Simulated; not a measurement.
# Band gap of H6PbCI3N (CH3NH3PbI3) from density functionals to GW, part 2 of 2

Aim: the gap of H6PbCI3N (CH3NH3PbI3) at several levels of theory on one structure, with the time that each takes.

Density functionals, hybrids and G0W0, plane waves, PAW. Known limits of the many-body steps: finite bands, screening cutoff and k mesh; no spin-orbit coupling in G0W0.

So far. Step 5 (HSE06+SOC on the 2×2×2 mesh): Over mesh and listed points the gap is 1.201 eV, direct, at k = (0.500, 0.500, 0.500). HSE06+SOC against HSE06: 1.201 − 2.270 = −1.069 eV, with the same mesh, set of files (read in its fully relativistic form for the spin-orbit run) and cutoff, and both edges at the same k points.

The structure was built from a prototype and need not be the compound's stable phase.

In doubt: masses and optical values from hybrid runs of this build are listed as unsure (step 7), which bears on the screening that GW takes from such a start.

## Step 7: G0W0@HSE06, 4×4×4 mesh, 371 empty bands, screening to 78 eV

This step: G0W0 on HSE06, plane waves, PAW.

Input file input.yaml:

```yaml
crystal:
  lattice:
    - [6.2011612532, 0.0214916833, 0.0032272617]
    - [0.0214916833, 6.2709941061, -0.0028709233]
    - [0.0032272617, -0.0028709233, 6.1090437724]
  atoms:
    - { symbol: C, position: [0.9112110935, 0.9576718953, 0.9996988103] }
    - { symbol: "N", position: [0.126346717, 0.0579547956, 0.0002658709] }
    - { symbol: H, position: [0.9323985377, 0.783606171, 0.9983685453] }
    - { symbol: H, position: [0.2162203099, 1.015149571, 0.8617758637] }
    - { symbol: H, position: [0.823409493, 0.0090650962, 0.8525145161] }
    - { symbol: H, position: [0.118950993, 0.2237687831, 0.0012519658] }
    - { symbol: H, position: [0.8233506839, 0.0072511031, 0.1477688963] }
    - { symbol: H, position: [0.2160093061, 1.0138886177, 0.1381943464] }
    - { symbol: Pb, position: [0.4884799531, 0.4861077303, 0.4999309968] }
    - { symbol: I, position: [0.4222418864, 0.5429610874, -2.66964e-05] }
    - { symbol: I, position: [0.4383537462, -0.0159519279, 0.5001482389] }
    - { symbol: I, position: [-0.0264469183, 0.4177691413, 0.4998244199] }
kpoints:
  mp_grid: { grid: [4, 4, 4] }
hamiltonian:
  xc: hse06
scf:
  occupations: { method: fixed }
gw:
  n_empty_bands: 371
  ecut_chi: 78
  qp_bands: [v4, c4]
  qp_kpoints: band_edges
  screening: { model: contour_deformation }
```

Started as:

```
> dft run input.yaml --threads 3 --pin off --max-ram 92160MiB --backend cuda --events-out ev --progress --plain --runs-dir out --devices 1 --max-vram 13GiB  # rebuilt from the run's record
```

Numbers of over 12 decimals in the logs are rounded to 6 here.

The program printed:

```text
GPUs: using 1 of 1 available (devices: 1).
[...]
GPU FFT provider: cuFFT
GPU libraries: cuBLAS 13.8.2, cuFFT 12.4.0, cuSOLVER 12.3.4
Crystal: 12 atoms, lattice volume = 237.562 Å³
Basis set: ecut = 420 eV, 4641 PW (Γ)
Bands: 52, of which v1, the nominal top of the filled ones, is band 40 counted from 1 (39 counted from 0)
Symmetry: 1 space group operations
[...]
k-points: 36 of 64 (time reversal used)
[...]
0    43      8.5988    -5.9783    -3.4565    -9.6587  0.7993     8.8237     8.8227  root
     0    44      8.9984    -4.1265    -3.2906    -7.5694  0.8177     9.1511     9.1507  root
[...]
35    41      5.7536    -8.4725    -2.9663   -11.7418  0.8069     6.0578     6.0566  root
    35    42      5.8518    -8.3244    -2.9991   -11.6400  0.8081     6.1698     6.1684  root
    35    43      6.1200    -8.6076    -2.9844   -11.9052  0.8060     6.4347     6.4333  root
    35    44      8.6656    -4.3512    -3.3420    -7.9923  0.8244     8.9661     8.9647  root
[key lines of the parts left out:]
Free energy (F): -35197.945874 eV
Fermi energy:    3.547620 eV
```

Run time: 6.8 min. Hardware: 1 × NVIDIA H100 80GB HBM3 (shared by 6 runs) with 3 threads of AMD EPYC 7R13 (Zen 3), shared host; peak memory 4.1 GiB.

This step gave:

| Item | Value |
| --- | --- |
| bands summed | 411 |
| RPA ε∞ on this mesh (eigenvalues) | 4.917, 4.966, 5.117 |
| plane waves in the screening matrix | 375 |
| G0W0 gap over the corrected points | 2.704 eV |
| k of the valence top | -0.5, -0.5, -0.5 |
| k of the conduction bottom | -0.5, -0.5, -0.5 |
| starting gap on the mesh | 2.206 eV |
| Z at the valence top | 0.8003 |
| Z at the conduction bottom | 0.8069 |
| least direct G0W0 gap over the corrected points | 2.704 eV |

Over 19 of 36 irreducible mesh points the G0W0 gap is 2.704 eV, direct, at k = (-0.500, -0.500, -0.500). The HSE06 gap of this run on the mesh is 2.206 eV. The two states that bound the G0W0 gap lie that far apart at the start, so the correction of the gap is 2.704 − 2.206 = +0.498 eV. G0W0@HSE06 against G0W0@PBEsol with 839 bands: 2.704 − 2.483 = +0.221 eV. The runs also differ in empty bands (799 and 371) and screening cutoff (eV) (130.0 and 78), so how much of this comes from the start alone is not known.

## Step 8: The ladder

Each gap is the least one over the points named; times are wall times on shared hosts, not benchmarks. A G0W0 time includes the run's own self-consistent start. Runs with listed points see these and the mesh alone, so an edge that moves elsewhere is missed. Rows marked * are further runs, not shown as steps, whose inputs differ from the G0W0 step on the same start in the columns given; solver thresholds can differ too. Symmetry makes (0.500, 0.500, 0.500) and (-0.500, -0.500, -0.500) one point.

| level | mesh | files, cutoff | bands summed, screening | points | gap (eV) | valence top | conduction bottom | least direct gap (eV) | time |
| --- | --- | --- | --- | --- | --- | --- | --- | --- | --- |
| PBEsol | 4×4×4 | soft_2 PAW, 420 eV | - | mesh and path | 1.669 | (0.500, 0.500, 0.500) | (0.500, 0.500, 0.500) | 1.669 | 8.2 s |
| PBEsol+SOC | 4×4×4 | soft_2 PAW, 420 eV | - | mesh and listed points | 0.739 | (0.500, 0.500, 0.500) | (0.500, 0.500, 0.500) | 0.739 | 13 s |
| HSE06 | 2×2×2 | soft_2 PAW, 420 eV | - | mesh and listed points | 2.270 | (0.500, 0.500, 0.500) | (0.500, 0.500, 0.500) | 2.270 | 19 s |
| HSE06+SOC | 2×2×2 | soft_2 PAW, 420 eV | - | mesh and listed points | 1.201 | (0.500, 0.500, 0.500) | (0.500, 0.500, 0.500) | 1.201 | 50 s |
| G0W0@PBEsol* | 4×4×4 | soft_2 PAW, 420 eV | 242, 52 eV | 21 of 36 irreducible mesh points | 2.317 | (-0.500, -0.500, -0.500) | (-0.500, -0.500, -0.500) | 2.317 | 98 s |
| G0W0@PBEsol | 4×4×4 | soft_2 PAW, 420 eV | 839, 130 eV | 21 of 36 irreducible mesh points | 2.483 | (-0.500, -0.500, -0.500) | (-0.500, -0.500, -0.500) | 2.483 | 6 min |
| G0W0@HSE06 | 4×4×4 | soft_2 PAW, 420 eV | 411, 78 eV | 19 of 36 irreducible mesh points | 2.704 | (-0.500, -0.500, -0.500) | (-0.500, -0.500, -0.500) | 2.704 | 6.8 min |

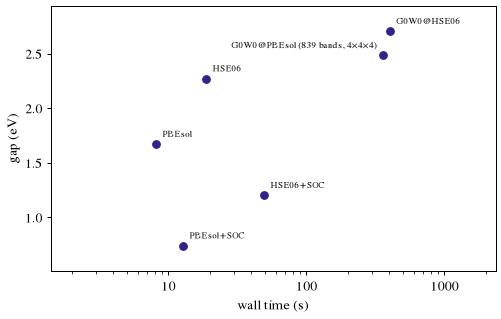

Gap against wall time for the runs shown as steps.

## Step 9: Summary of results

```
PBEsol, over mesh and path                                            : 1.669 eV
PBEsol+SOC, over mesh and listed points                               : 0.739 eV
HSE06, over mesh and listed points                                    : 2.270 eV
HSE06+SOC, over mesh and listed points                                : 1.201 eV
G0W0@PBEsol (839 bands, 4×4×4), over 21 of 36 irreducible mesh points : 2.483 eV
G0W0@HSE06, over 19 of 36 irreducible mesh points                     : 2.704 eV
known limits                                                          : finite bands, screening cutoff and k mesh; no spin-orbit coupling in G0W0
```

The rows run from 0.739 eV (PBEsol+SOC) to 2.704 eV (G0W0@HSE06). They differ in mesh, bands and screening cutoff of G0W0 and the points over which the gap was sought as well as in level, so only pairs that share these are like for like. PBEsol+SOC against PBEsol: 0.739 − 1.669 = −0.930 eV, with the same mesh, set of files (read in its fully relativistic form for the spin-orbit run) and cutoff, and both edges at the same k points. The spin-orbit run sees mesh and listed points alone, so its gap is an upper bound: the coupling can move an edge off these points, the more so as this crystal has no centre of inversion, and the change over the zone, its sign included where it is small, is not known. HSE06+SOC against HSE06: 1.201 − 2.270 = −1.069 eV, with the same mesh, set of files (read in its fully relativistic form for the spin-orbit run) and cutoff, and both edges at the same k points. The spin-orbit run sees mesh and listed points alone, so its gap is an upper bound: the coupling can move an edge off these points, the more so as this crystal has no centre of inversion, and the change over the zone, its sign included where it is small, is not known. G0W0@PBEsol (839 bands, 4×4×4) moves the gap of its own start on the mesh by 2.483 − 1.669 = +0.814 eV, between the same two levels. Both edges that PBEsol shows over mesh and path lie at k points where levels were corrected. Levels at other points were not corrected, so a lower G0W0 gap elsewhere in the zone is not ruled out. G0W0@HSE06 moves the gap of its own start on the mesh by 2.704 − 2.206 = +0.498 eV, between the same two levels. Both edges that HSE06 shows over mesh and listed points lie at k points where levels were corrected. Levels at other points were not corrected, so a lower G0W0 gap elsewhere in the zone is not ruled out. What spin-orbit coupling does to the G0W0 levels was not computed, so no sum with the G0W0 gap is formed. For G0W0@PBEsol: from 242 bands and 52 eV to 839 bands and 130 eV the gap moves by 2.483 − 2.317 = +0.166 eV; bands and screening cutoff rise together, so their parts are not told apart. Two runs can't test a law of convergence, so the limit is not known. The other G0W0 rows are shown at one basis each (411 bands), so their distance from the limit is not known here. The G0W0 runs are scalar-relativistic. No pair of G0W0 runs that differ in the mesh alone is shown (4×4×4 is a supercell whose nearest images lie 24 Å apart), so the error from the mesh is not known here. G0W0 is shown with one set of atomic data (soft_2 PAW), so the error from the files is not known here.

[Paths, hosts, dates, memory and timing lines, banners, echoed tables and standing remarks are left out of the program output.]

[Logs are printed without paths, hosts, clocks, repeated set-up lines and the standing remarks that a program may print on its own settings, such as how far it seeks lower states.]

[Runs of the session that timed out or met a known fault of the program may be left out.]

[Cells called generated may have been cut or substituted from an entry of the Crystallography Open Database or the Materials Project.]

[Hosts, paths, dates, database ids (printed as entryN), source tags and the programs' standing remarks are cut or masked in the printed files.]

[Where an RPA ε∞ is given, it is that of the G0W0 mesh and is not shown converged in it. Names of k-points follow the symmetry that the program found, which can be lower than the space group named. Band edges on a path are those of the sampled points; other points can move an edge, and change direct to indirect where valleys lie close.]

[Hybrid gaps are those of their k-mesh and are not shown converged in it.]
